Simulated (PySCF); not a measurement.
# Run report: HCl, single-point calculation

System: HCl.
Method: RHF-CCSD(T), frozen core/def2-TZVPP, density fitting (PySCF 2.14.0).

The geometry comes from this level: PBE0-D4/def2-TZVP.

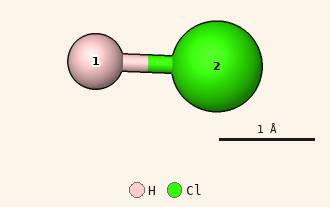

Fig. 1: The structure (ball-and-stick view, seen at a tilt; atoms are numbered from 1 in the order of the input).

Input:
```python
import json, numpy as np
from pyscf import gto, scf, dft, mp, cc
EV, BOHR = 27.211386245988, 0.529177210903
mol = gto.M(atom="""
H 1.751985 -2.277153 -0.051707
Cl 0.800917 -2.308202 -0.906113
""", basis="def2-tzvpp", charge=0, spin=0, max_memory=7225, verbose=0)
def mean_field(mol, dm=None):
    mf = scf.RHF(mol).density_fit()
    mf.conv_tol = 1e-9
    mf.kernel(dm0=dm)
    if not mf.converged: mf = mf.newton().run(mf.mo_coeff, mf.mo_occ)
    assert mf.converged
    return mf
def d4(mol):
    return 0.0, np.zeros((2, 3))
def energy_and_gradient(mol, dm=None):
    mf = mean_field(mol, dm); e, g = d4(mol)
    return mf, (mf.e_tot + e) * EV, (mf.nuc_grad_method().kernel()[:2] + g) * EV / BOHR
out = {}
mf = mean_field(mol); frozen = 5
print(f"Hartree-Fock energy {mf.e_tot * EV:.6f} eV")
m2 = mp.MP2(mf, frozen=frozen or None).run()
out.update(reference=mf.e_tot * EV, same_spin=m2.e_corr_ss * EV, opposite_spin=m2.e_corr_os * EV, energy=m2.e_tot * EV, converged=True, frozen=frozen)
print(f"MP2 correlation {m2.e_corr * EV:.6f} eV")
c = cc.CCSD(mf, frozen=frozen or None); c.conv_tol = 1e-7; c.max_cycle = 80; eris = c.ao2mo(); c.kernel(eris=eris); t = c.ccsd_t(eris=eris)
t1 = c.t1 if isinstance(c.t1, tuple) else (c.t1, c.t1); t2 = c.t2 if isinstance(c.t2, tuple) else (c.t2,)
T1 = np.sqrt(sum((a**2).sum() for a in t1) / 2 / (mol.nelectron - 2 * frozen))
print(f"CCSD correlation {c.e_corr * EV:.6f} eV, (T) {t * EV:.6f} eV, T1 diagnostic {T1:.4f}")
out.update(ccsd=c.e_corr * EV, triples=t * EV, t1=T1, largest_double=max(abs(a).max() for a in t2 if a.size), energy=(c.e_tot + t) * EV, converged=bool(c.converged))
out['triplet_stable'] = bool(mf.stability(internal=False, external=True, return_status=True)[3])
out['s2'] = mf.spin_square()[0]; out['nelec'] = mol.nelec
print(f"Total energy {out['energy']:.6f} eV, <S^2> {out['s2']:.4f}")
json.dump(out, open("out.json", "w"), default=float)
```

Machine: 4 threads of Oxide Virtual Turin-like, 27 GiB of memory available, shared host.

Command:
```bash
OMP_NUM_THREADS=4 python run.py
```

What the program printed:
```
Hartree-Fock energy -12519.933156 eV
MP2 correlation -5.533591 eV
CCSD correlation -6.116108 eV, (T) -0.216661 eV, T1 diagnostic 0.0059
Total energy -12526.265924 eV, <S^2> 0.0000
```

Key numbers:

```tsv
quantity	value
outcome	converged
total energy	−12526.2659 eV
mean-field energy	−12519.9332 eV
CCSD correlation	−6.1161 eV
(T) correction	−0.2167 eV
T1 diagnostic	0.006
wall time	1.8 s (CPU time 5 s)
peak memory	0.13 GiB
```
